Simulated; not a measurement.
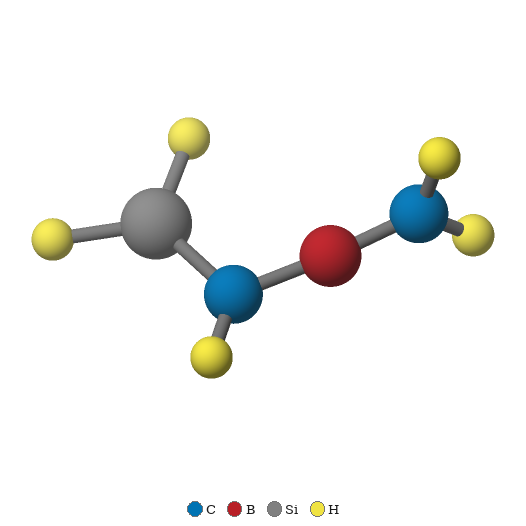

A ball-and-stick model of a molecule.

> Which formula does it have?

C2H5BSi, 9 atoms: 2 carbon, 5 hydrogen, 1 boron and 1 silicon.

> How many bonds of each kind are drawn?

3 C–H, 2 C–B, 2 Si–H, 1 C–Si. Sticks follow a distance rule.

The parts below concern this one geometry. Atoms keep their numbers from picture to picture. The geometry was computed by an optimisation with PBE0-D4/def2-TZVP. No frequency run is at hand to confirm it as a minimum.

**Dipole moment**

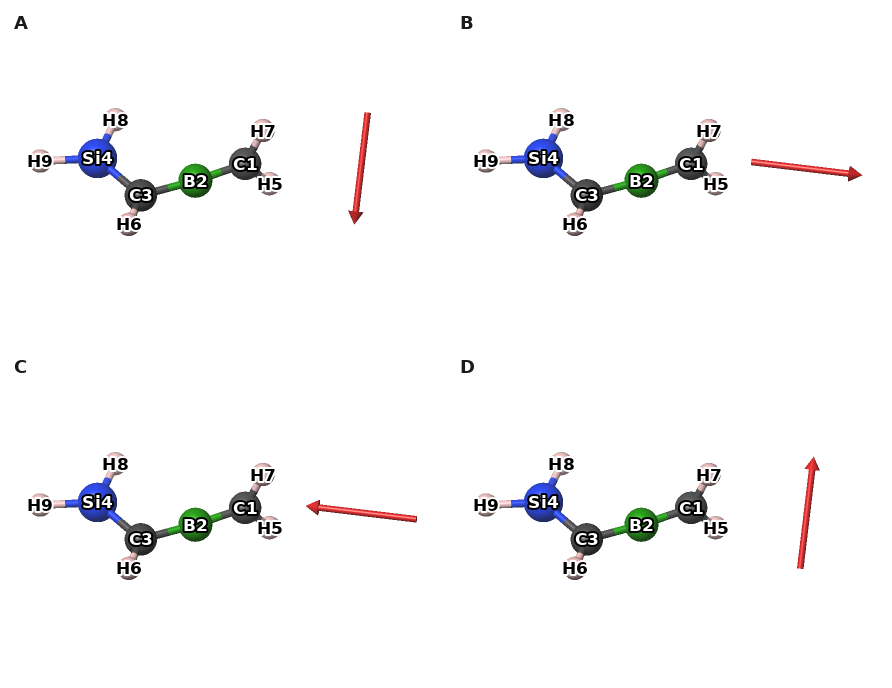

The same molecule four times, each with an arrow. No frequency run is at hand to confirm it as a minimum. Level of theory: RKS PBE0-D4/def2-TZVP.

> Which arrow points along the dipole moment, from the negative to the positive end?

C. The dipole moment is 3.61 D; it points from the side of H5 to the side of H9 (the outermost atoms at the two ends).

**Electronic properties**

No frequency run is at hand to confirm it as a minimum. Properties computed with RKS PBE0-D4/def2-TZVPP.

> Estimate the LUMO energy (Kohn–Sham orbital).

−2.43 eV.

> What is the dispersion correction?

−15.5 kJ/mol.

> What is the HOMO energy (Kohn–Sham orbital)?

−5.78 eV.

**Charges**

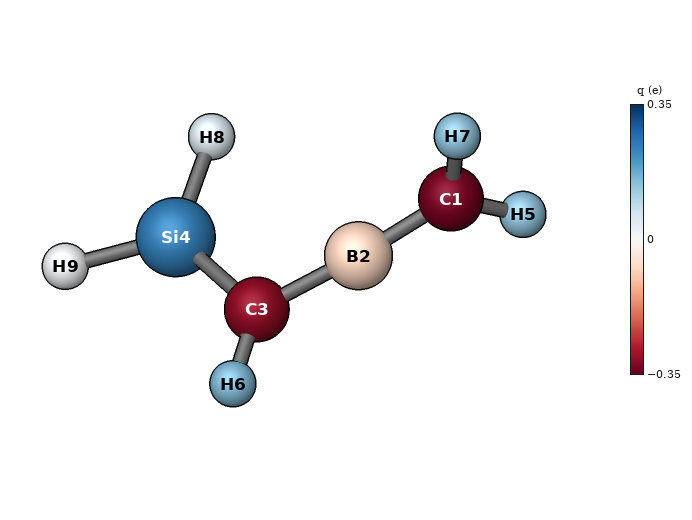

Atoms are coloured by their Mulliken charges. No frequency run is at hand to confirm it as a minimum. Properties computed with RKS PBE0-D4/def2-TZVP.

> Which atom carries the highest charge (most positive or least negative)?

Si4 (0.24 e).

> And the lowest?

C1 (−0.33 e).

Give the Mulliken charges atom by atom.

```
atom  value (e)
  C1      −0.33
  B2      −0.07
  C3      −0.31
 Si4       0.24
  H5       0.14
  H6       0.15
  H7       0.14
  H8       0.04
  H9       0.01
```

Mulliken values depend strongly on the basis set and can even reverse the polarity of a bond.

Wall-clock times with 9 atoms in the input: PBE0-D4/def2-TZVPP, 2.4 s; PBE0-D4/def2-TZVP, 48 s. They ran on 2 threads of Arm Neoverse V2. Launch command: `dft run in.yaml --threads 2 --pin off --events-out ev --progress --plain --max-ram 4352MiB`. The times give a sense of scale, and aren't a controlled comparison. The hosts were shared with other jobs. The program was a development build.
